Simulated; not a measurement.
# 1T-CrSe₂ 3 layers from above and from the side

1T-CrSe₂ 3 layers; a = 3.497 Å in the plane. Cell and atoms were relaxed with PBE+U with D3(BJ) dispersion.

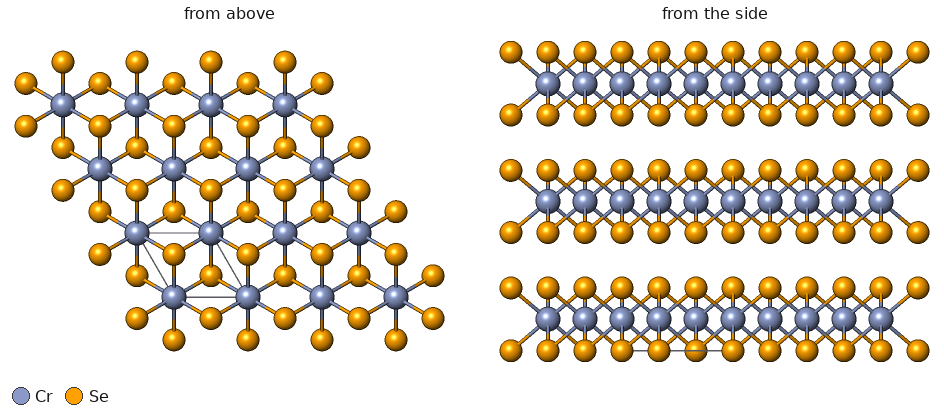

Three layers lie on one another. The gap between them, from the highest nuclei of one to the lowest of the next, measures 2.62 Å, and no bonds cross it. The closest atoms on its two sides are 3.31 Å apart. Around each Cr lie six Se, at the corners of an octahedron, 2.50–2.51 Å away. Seen from above, the upper and lower neighbours of Cr show at different places, turned by about 60°, which tells the octahedron from a prism.

Measured cost: 3.8 min on 8 threads of AMD EPYC 9B45 (Zen 5), shared host (cell relaxation, PBE+U-D3(BJ), spin-polarised, CrSe2, 9 atoms, k-mesh 12×12×1, cutoff 420 eV).
